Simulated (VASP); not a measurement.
## Workfunction calculation of PbSe (part 1 of 2)

- system: PbSe (slab, 12 atoms in the cell)
- method: Kohn-Sham DFT of a periodic cell, LDA, VASP PAW LDA potentials, recommended (VASP 6.6.1)

The run did not end well.

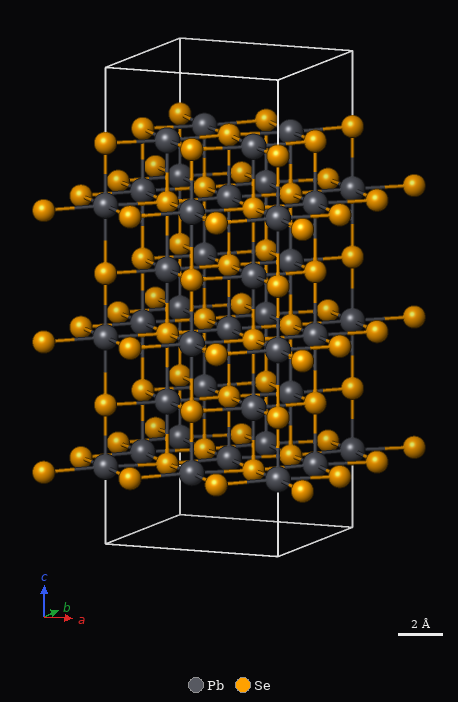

**Figure 1.** The structure as given in the input (ball-and-stick view of the 2 × 2 repeat of the cell, with the vacuum cut short, seen slightly off an axis; bonded neighbours outside the cell are drawn too).

INCAR
```
PREC     = Accurate       # precision mode
ENCUT    = 520            # plane-wave cutoff, eV
EDIFF    = 1E-6           # SCF threshold, eV
ISMEAR   = 0              # smearing method
SIGMA    = 0.03           # smearing width, eV
LREAL    = F              # projectors in reciprocal space
LASPH    = T              # aspherical terms in the spheres
NELM     = 100            # most SCF steps
ALGO     = Normal         # electronic algorithm
ISIF     = 2              # what is computed and relaxed
LWAVE    = F              # write WAVECAR
LCHARG   = T              # write CHGCAR
LDIPOL   = T            
IDIPOL   = 3            
DIPOL    = 0.5 0.5 0.500
LELF     = T              # ELF
LVHAR    = T            
LVACPOTAV= T            
KPAR     = 4
```

KPOINTS
```
regular mesh
0
Gamma
  6 6 1
```

POSCAR
```
PbSe                                    
1.0
    4.2760019800      0.0000000000      0.0000000000
    0.0000000000      4.2760019800      0.0000000000
    0.0000000000      0.0000000000     29.1179500000
  Pb              Se            
     6     6
Direct
     0.0000000000000000    0.0000000000000000    0.2445033379133082
     0.5000000000000000    0.5000000000000000    0.3412987330603157
     0.0000000000000000    0.0000000000000000    0.4496423689102738
     0.5000000000000000    0.5000000000000000    0.5503576310897262
     1.0000000000000000    0.0000000000000000    0.6587012669396842
     0.5000000000000000    0.5000000000000000    0.7554966620866919
     0.5000000000000000    0.5000000000000000    0.2422629192412046
     0.0000000000000000    0.0000000000000000    0.3424840341305450
     0.5000000000000000    0.5000000000000000    0.4490266208735907
     0.0000000000000000    0.0000000000000000    0.5509733791264096
     0.5000000000000000    0.5000000000000000    0.6575159658694553
     0.0000000000000000    1.0000000000000000    0.7577370807587954
```

Hardware: 4 threads of Intel Xeon (Sapphire Rapids), 64 GiB of memory available, shared host.

Command:
```bash
cat potpaw_LDA.64/Pb_d/POTCAR potpaw_LDA.64/Se/POTCAR > POTCAR
mpirun -np 4 vasp_std > vasp.out
```

OSZICAR
```
N       E                     dE             d eps       ncg     rms          rms(c)
DAV:   1     0.134229914046E+04    0.13423E+04   -0.52830E+04  1496   0.156E+03
DAV:   2     0.134343658113E+03   -0.12080E+04   -0.11753E+04  1520   0.426E+02
DAV:   3    -0.451800041987E+02   -0.17952E+03   -0.17402E+03  1784   0.202E+02
DAV:   4    -0.572114168688E+02   -0.12031E+02   -0.11934E+02  1704   0.540E+01
DAV:   5    -0.578249112317E+02   -0.61349E+00   -0.61254E+00  1952   0.116E+01    0.728E+00
DAV:   6    -0.561153678421E+02    0.17095E+01   -0.41057E+00  2080   0.812E+00    0.412E+00
DAV:   7    -0.560547902196E+02    0.60578E-01   -0.11654E+00  2064   0.342E+00    0.181E+00
DAV:   8    -0.560357154019E+02    0.19075E-01   -0.18077E-01  1920   0.242E+00    0.292E-01
DAV:   9    -0.560308770674E+02    0.48383E-02   -0.25052E-02  1952   0.907E-01    0.115E-01
DAV:  10    -0.560310221126E+02   -0.14505E-03   -0.27166E-03  1920   0.211E-01    0.774E-02
DAV:  11    -0.560310323093E+02   -0.10197E-04   -0.80680E-04  1928   0.132E-01    0.272E-02
DAV:  12    -0.560311834379E+02   -0.15113E-03   -0.14831E-04  2024   0.544E-02    0.216E-02
DAV:  13    -0.560315607265E+02   -0.37729E-03   -0.18610E-04  1840   0.517E-02    0.122E-02
DAV:  14    -0.560317320429E+02   -0.17132E-03   -0.59263E-05  1824   0.283E-02    0.101E-02
DAV:  15    -0.560319964784E+02   -0.26444E-03   -0.40364E-05  1696   0.266E-02    0.504E-03
DAV:  16    -0.560320464415E+02   -0.49963E-04   -0.79093E-06  1408   0.131E-02    0.452E-03
DAV:  17    -0.560321646668E+02   -0.11823E-03   -0.55900E-06  1224   0.698E-03    0.292E-03
DAV:  18    -0.560322602369E+02   -0.95570E-04   -0.54498E-06  1208   0.776E-03    0.168E-03
DAV:  19    -0.560323067289E+02   -0.46492E-04   -0.30126E-06  1136   0.518E-03    0.128E-03
DAV:  20    -0.560323239049E+02   -0.17176E-04   -0.96619E-07  1224   0.310E-03    0.667E-04
DAV:  21    -0.560323305339E+02   -0.66290E-05   -0.27759E-07  1064   0.175E-03    0.278E-04
DAV:  22    -0.560323318773E+02   -0.13434E-05   -0.58256E-08  1032   0.107E-03    0.140E-04
DAV:  23    -0.560323323392E+02   -0.46191E-06   -0.28989E-08  1024   0.671E-04
   1 F= -.56032332E+02 E0= -.56032332E+02  d E =-.768926E-16
```

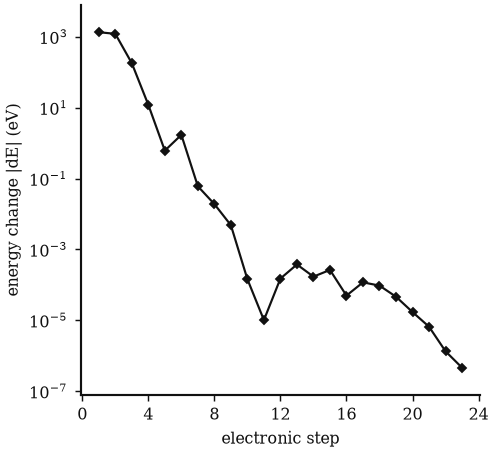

**Figure 2.** Convergence of the self-consistent field: energy change |dE| against the electronic step. It takes 23 electronic steps. The density is held fixed in the first few steps, and dE rises again when its update begins.

Parts of OUTCAR
```
PREC = Accurate
   ENCUT = 520
   EDIFF = 1E-6
   ISMEAR = 0
   LREAL = F
   LASPH = T
   NELM = 100
   ISIF = 2

 ion  position               nearest neighbor table
   1  0.000  0.000  0.245-   8 2.85   7 3.02   7 3.02   7 3.02   7 3.02   2 4.13   2 4.13   2 4.13
                             2 4.13
   2  0.500  0.500  0.341-   7 2.88   8 3.02   8 3.02   8 3.02   8 3.02   9 3.14   1 4.13   1 4.13
                             1 4.13   1 4.13
   3  0.000  0.000  0.450-  10 2.95   9 3.02   9 3.02   9 3.02   9 3.02   8 3.12
   4  0.500  0.500  0.550-   9 2.95  10 3.02  10 3.02  10 3.02  10 3.02  11 3.12
   5  0.000  0.000  0.659-  12 2.88  11 3.02  11 3.02  11 3.02  11 3.02  10 3.14   6 4.13   6 4.13
                             6 4.13   6 4.13
   6  0.500  0.500  0.755-  11 2.85  12 3.02  12 3.02  12 3.02  12 3.02   5 4.13   5 4.13   5 4.13
                             5 4.13
   7  0.500  0.500  0.242-   2 2.88   1 3.02   1 3.02   1 3.02   1 3.02
   8  0.000  0.000  0.342-   1 2.85   2 3.02   2 3.02   2 3.02   2 3.02   3 3.12
   9  0.500  0.500  0.449-   4 2.95   3 3.02   3 3.02   3 3.02   3 3.02   2 3.14
  10  0.000  0.000  0.551-   3 2.95   4 3.02   4 3.02   4 3.02   4 3.02   5 3.14
  11  0.500  0.500  0.658-   6 2.85   5 3.02   5 3.02   5 3.02   5 3.02   4 3.12
  12  0.000  0.000  0.758-   5 2.88   6 3.02   6 3.02   6 3.02   6 3.02

  LATTYP: Found a simple tetragonal cell.
 ALAT       =     4.2760019800
 C/A-ratio  =     6.8096203267

  Lattice vectors:

 A1 = (   4.2760019800,   0.0000000000,   0.0000000000)
 A2 = (   0.0000000000,   4.2760019800,   0.0000000000)
 A3 = (   0.0000000000,   0.0000000000,  29.1179500000)

Analysis of symmetry for initial positions (statically):
=====================================================================
 Subroutine PRICEL returns:
 Original cell was already a primitive cell.

 Routine SETGRP: Setting up the symmetry group for a
 simple tetragonal supercell.

 Subroutine GETGRP returns: Found 16 space group operations
 (whereof  8 operations were pure point group operations)
 out of a pool of 16 trial point group operations.

The static configuration has the point symmetry C_4v.
 The point group associated with its full space group is D_4h.

Analysis of symmetry for dynamics (positions and initial velocities):
=====================================================================
 Subroutine PRICEL returns:
 Original cell was already a primitive cell.

 Routine SETGRP: Setting up the symmetry group for a
 simple tetragonal supercell.

 Subroutine GETGRP returns: Found 16 space group operations
 (whereof  8 operations were pure point group operations)
 out of a pool of 16 trial point group operations.

The dynamic configuration has the point symmetry C_4v.
 The point group associated with its full space group is D_4h.

 Subroutine INISYM returns: Found 16 space group operations
 (whereof  8 operations are pure point group operations),
 and found     1 'primitive' translations

----------------------------------------------------------------------------------------

                                     Primitive cell

  volume of cell :     532.3982

  direct lattice vectors                    reciprocal lattice vectors
     4.276001980  0.000000000  0.000000000     0.233863315  0.000000000  0.000000000
     0.000000000  4.276001980  0.000000000     0.000000000  0.233863315  0.000000000
     0.000000000  0.000000000 29.117950000     0.000000000  0.000000000  0.034343077

  length of vectors
     4.276001980  4.276001980 29.117950000     0.233863315  0.233863315  0.034343077

  position of ions in fractional coordinates (direct lattice)
     0.000000000  0.000000000  0.244503338
     0.500000000  0.500000000  0.341298733
     0.000000000  0.000000000  0.449642369
     0.500000000  0.500000000  0.550357631
     0.000000000  0.000000000  0.658701267
     0.500000000  0.500000000  0.755496662
     0.500000000  0.500000000  0.242262919
     0.000000000  0.000000000  0.342484034
     0.500000000  0.500000000  0.449026621
     0.000000000  0.000000000  0.550973379
     0.500000000  0.500000000  0.657515966
     0.000000000  0.000000000  0.757737081

  ion indices of the primitive-cell ions
   primitive index   ion index
                 1           1
                 2           2
                 3           3
                 4           4
                 5           5
                 6           6
                 7           7
                 8           8
                 9           9
                10          10
                11          11
                12          12

----------------------------------------------------------------------------------------

 KPOINTS: regular mesh

Automatic generation of k-mesh.
 Grid dimensions read from file:
 generate k-points for:    6    6    1

 Generating k-lattice:

  Cartesian coordinates                     Fractional coordinates (reciprocal lattice)
     0.038977219  0.000000000  0.000000000     0.166666667  0.000000000  0.000000000
     0.000000000  0.038977219  0.000000000     0.000000000  0.166666667  0.000000000
     0.000000000  0.000000000  0.034343077     0.000000000  0.000000000  1.000000000

  Length of vectors
     0.038977219  0.038977219  0.034343077

  Shift w.r.t. Gamma in fractional coordinates (k-lattice)
     0.000000000  0.000000000  0.000000000

 Subroutine IBZKPT returns following result:
 ===========================================

 Found     10 irreducible k-points:

 Following reciprocal coordinates:
            Coordinates               Weight
  0.000000  0.000000  0.000000      1.000000
  0.166667  0.000000  0.000000      4.000000
  0.333333  0.000000  0.000000      4.000000
  0.500000  0.000000  0.000000      2.000000
  0.166667  0.166667  0.000000      4.000000
  0.333333  0.166667  0.000000      8.000000
  0.500000  0.166667  0.000000      4.000000
  0.333333  0.333333  0.000000      4.000000
  0.500000  0.333333  0.000000      4.000000
  0.500000  0.500000  0.000000      1.000000
   k-points           NKPTS =     10   k-points in BZ     NKDIM =     10   number of bands    NBANDS=     72
   number of dos      NEDOS =    301   number of ions     NIONS =     12
   total plane-waves  NPLWV = 229376
   dimension x,y,z NGX =    32 NGY =   32 NGZ =  224
   dimension x,y,z NGXF=    64 NGYF=   64 NGZF=  448
   ions per type =               6   6
   NGX,Y,Z   is equivalent  to a cutoff of  12.44, 12.44, 12.79 a.u.
   NGXF,Y,Z  is equivalent  to a cutoff of  24.88, 24.88, 25.58 a.u.
 SYSTEM =  unknown system
   PREC   = accura    normal or accurate (medium, high low for compatibility)
   ISTART =      0    job   : 0-new  1-cont  2-samecut
   ICHARG =      2    charge: 1-file 2-atom 10-const
   ISPIN  =      1    spin polarized calculation?
   LNONCOLLINEAR =      F non collinear calculations
   LSORBIT =      F    spin-orbit coupling
   LASPH  =      T    aspherical Exc in radial PAW
   ENCUT  =  520.0 eV  38.22 Ry    6.18 a.u.   7.95  7.95 54.14*2*pi/ulx,y,z
   NELM   =    100;   NELMIN=  2; NELMDL= -5     # of ELM steps
   EDIFF  = 0.1E-05   stopping-criterion for ELM
   LREAL  =      F    real-space projection
   EDIFFG = 0.1E-04   stopping-criterion for IOM
   NSW    =      0    number of steps for IOM
   IBRION =     -1    ionic relax: 0-MD 1-quasi-New 2-CG
   NFREE  =      0    steps in history (QN), initial steepest desc. (CG)
   ISIF   =      2    stress and relaxation
   ISYM   =      2    0-nonsym 1-usesym 2-fastsym
   POTIM  = 0.5000    time-step for ionic-motion
   TEBEG  =    0.0;   TEEND  =   0.0 temperature during run
   PSTRESS=    0.0 pullay stress
   NELECT =     120.0000    total number of electrons
   NUPDOWN=      -1.0000    fix difference up-down
   EMIN   =  10.00;   EMAX   =-10.00  energy-range for DOS
   EFERMI =   0.00;   METHOD = LEGACY
   ISMEAR =     0;   SIGMA  =   0.03  broadening in eV -4-tet -1-fermi 0-gaus
   EFERMI_NEDOS =   21; number of points for ismear=-14 and -15
   IALGO  =     38    algorithm
   IMIX   =      4    mixing-type and parameters
     AMIX     =   0.40;   BMIX     =  1.00
     AMIX_MAG =   1.60;   BMIX_MAG =  1.00
  volume/ion in A,a.u.               =      44.37       299.40
  Fermi-wavevector in a.u.,A,eV,Ry     =   0.996299  1.882732 13.505303  0.992612
  Thomas-Fermi vector in A             =   2.128378
   LORBIT       =      0    0 simple, 1 ext, 2 COOP (PROOUT), +10 PAW based schemes
   GGA     = CA    functional components
   LHFCALC =     F    Hartree Fock is set to
   AEXX    =    0.0000 exact exchange contribution
   IVDW    =     0    specifies the selected vdW correction
   LEPSILON=     F    determine dielectric tensor
   LRPA    =     F    only Hartree local field effects (RPA)
 non-spin polarized calculation
 Gauss-broadening in eV      SIGMA  =   0.03
  energy-cutoff  :      520.00
  volume of cell :      532.40
 maximum number of plane-waves:     14416
 NGX is ok and might be reduce to    32
   NGX = 15   NGY = 15   NGZ =109

 dipolmoment           0.000000      0.000000      0.000000 electrons x Angstroem

 number of electron     120.0000030 magnetization

 dipolmoment           0.000000      0.000000     -0.000000 electrons x Angstroem

 Free energy of the ion-electron system (eV)
  ---------------------------------------------------
  ext. energy  EPLUGINS =         0.00000000
  ---------------------------------------------------
  free energy    TOTEN  =       -56.03233234 eV

  energy without entropy =      -56.03233234  energy(sigma->0) =      -56.03233234

 E-fermi :   1.5444     XC(G=0):  -6.6392     alpha+bet : -6.6527

 val. band max:        1.3778409071   @ k =   0.5000   0.0000   0.0000
 cond. band min:       2.1181664529   @ k =   0.5000   0.0000   0.0000
 fundamental gap:      0.7403255458
 Fermi energy:         1.5444097431

 k-point     1 :       0.0000    0.0000    0.0000
  band No.  band energies     occupation
      1     -15.3514      2.00000
      2     -15.3269      2.00000
      3     -15.3114      2.00000
      4     -15.2397      2.00000
      5     -15.2217      2.00000
      6     -15.2081      2.00000
      7     -15.2038      2.00000
      8     -15.1998      2.00000
      9     -15.1998      2.00000
     10     -15.1895      2.00000
     11     -15.1864      2.00000
     12     -15.1864      2.00000
     13     -15.1861      2.00000
     14     -15.1861      2.00000
     15     -15.1834      2.00000
     16     -15.1834      2.00000
     17     -15.1684      2.00000
     18     -15.1684      2.00000
     19     -15.1645      2.00000
     20     -15.1645      2.00000
     21     -15.1482      2.00000
     22     -15.1482      2.00000
     23     -15.1312      2.00000
     24     -15.1312      2.00000
     25     -15.1135      2.00000
     26     -15.1134      2.00000
     27     -15.0716      2.00000
     28     -15.0716      2.00000
     29     -15.0713      2.00000
     30     -15.0713      2.00000
     31     -12.2322      2.00000
     32     -12.0859      2.00000
     33     -11.8135      2.00000
     34     -11.1800      2.00000
     35     -10.8409      2.00000
     36     -10.6954      2.00000
     37      -6.0025      2.00000
     38      -5.9812      2.00000
     39      -5.8817      2.00000
     40      -5.5019      2.00000
     41      -5.0621      2.00000
     42      -4.7736      2.00000
     43      -3.2398      2.00000
     44      -2.2841      2.00000
     45      -1.7599      2.00000
     46      -1.7599      2.00000
     47      -1.5881      2.00000
     48      -1.5881      2.00000
     49      -1.3167      2.00000
     50      -1.3167      2.00000
     51      -1.0235      2.00000
     52      -0.7885      2.00000
```

The VASP run behind this lasted 2.3 min of wall time on 4 MPI ranks of Intel Xeon Platinum 8488C (Sapphire Rapids). The machine was shared, so the time is rough.
